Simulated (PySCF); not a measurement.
Run report: Ti²⁺, atomic calculation

Ti²⁺, configuration 1s2 2s2 2p6 3s2 3p6 3d1 4s1, multiplicity 3. Computed at this level: unrestricted B97-3, aug-cc-pVTZ, non-relativistic, point nucleus (PySCF).

### Output (extracts)
```
damping factor = 0
level_shift factor = 0
DIIS = <class 'pyscf.scf.diis.CDIIS'>
diis_start_cycle = 1
diis_space = 10
diis_damp = 0
SCF conv_tol = 1e-09
SCF conv_tol_grad = None
number electrons alpha = 11  beta = 9
XC functionals = HYB_GGA_XC_B97_3
    T. W. Keal and D. J. Tozer.,  J. Chem. Phys. 123, 121103 (2005)
cycle= 1 E= -848.319567645534  delta_E= -0.00498  |g|= 0.0131  |ddm|= 2.23
cycle= 2 E= -848.319622894012  delta_E= -5.52e-05  |g|= 0.00434  |ddm|= 0.0955
cycle= 3 E= -848.319625766094  delta_E= -2.87e-06  |g|= 0.000966  |ddm|= 0.123
cycle= 4 E= -848.319625513318  delta_E= 2.53e-07  |g|= 0.00027  |ddm|= 0.0103
cycle= 5 E= -848.31962533342  delta_E= 1.8e-07  |g|= 0.000101  |ddm|= 0.00397
cycle= 6 E= -848.31962529711  delta_E= 3.63e-08  |g|= 3.9e-06  |ddm|= 0.00134
cycle= 7 E= -848.319625297091  delta_E= 1.88e-11  |g|= 3.82e-07  |ddm|= 0.000151
converged SCF energy = -848.319625297091  <S^2> = 2.0006023  2S+1 = 3.0004015
```

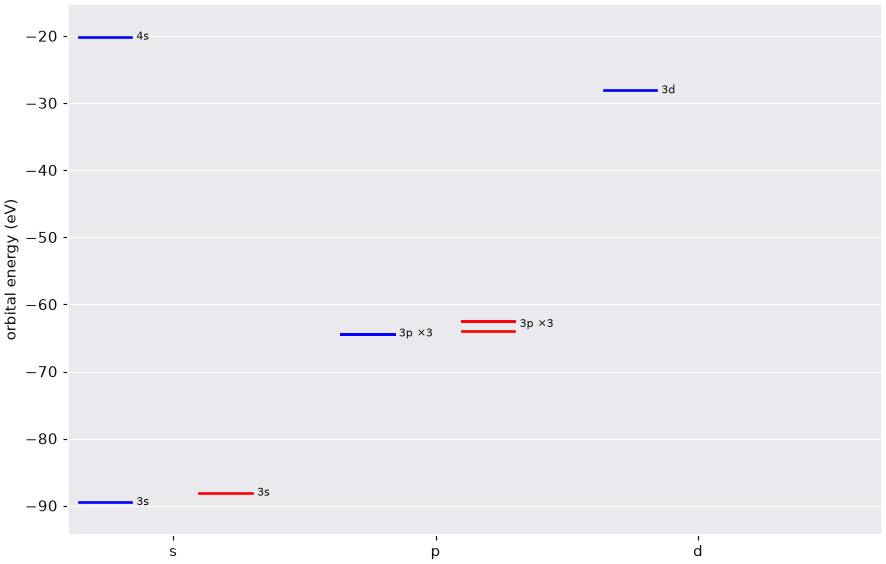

Orbital energies of the mean field, from the top down to −89.5 eV, by angular momentum, α spin at the left of each column and β at the right; ×n counts the orbitals under one label. Empty levels that the record names by l alone aren't drawn. The highest filled orbital is 4s α at −20.1 eV, the lowest empty one d α at −23.2 eV.

### The input
```python
from pyscf import gto, scf, dft, mp, cc
import basis_set_exchange as bse
mol = gto.M(atom="Ti 0 0 0", charge=2, spin=2, symmetry="D2h",
            basis=gto.basis.parse(bse.get_basis("aug-cc-pVTZ", elements=["Ti"], fmt="nwchem", header=False)))
mf = dft.UKS(mol, xc="HYB_GGA_XC_B97_3")
mf.irrep_nelec = {'Ag': (4, 3), 'B1g': (1, 0), 'B1u': (2, 2), 'B2u': (2, 2), 'B3u': (2, 2)}
mf.kernel()
```

The script is an equivalent of what the driver set up; the driver started from orbitals of its own, so the log can be shorter than this script's would be, and it computed the properties (radii, ⟨L²⟩, response) afterwards. It held the occupations shell by shell, which the script's counts by irreducible representation don't always enforce.

Launched within a batch (the task file carries these settings):
```bash
OMP_NUM_THREADS=1 python <driver script> TASK.json OUT
```

### Summary

- outcome: converged
- total energy: −848.319625 hartree
- kinetic energy: 847.342367 hartree
- ⟨S²⟩: 2.001
- ⟨L²⟩: 6.01
- SCF iterations: 7
- hardware: 1 CPU thread, shared host
- CPU time: 2.3 s (integrals apart)

### Remarks

The driver held the occupations shell by shell, and empty d levels lie below the filled 4s. The script shown fixes the counts by irreducible representation only, so by itself it can fall to another configuration. This is not the ground configuration of the species.
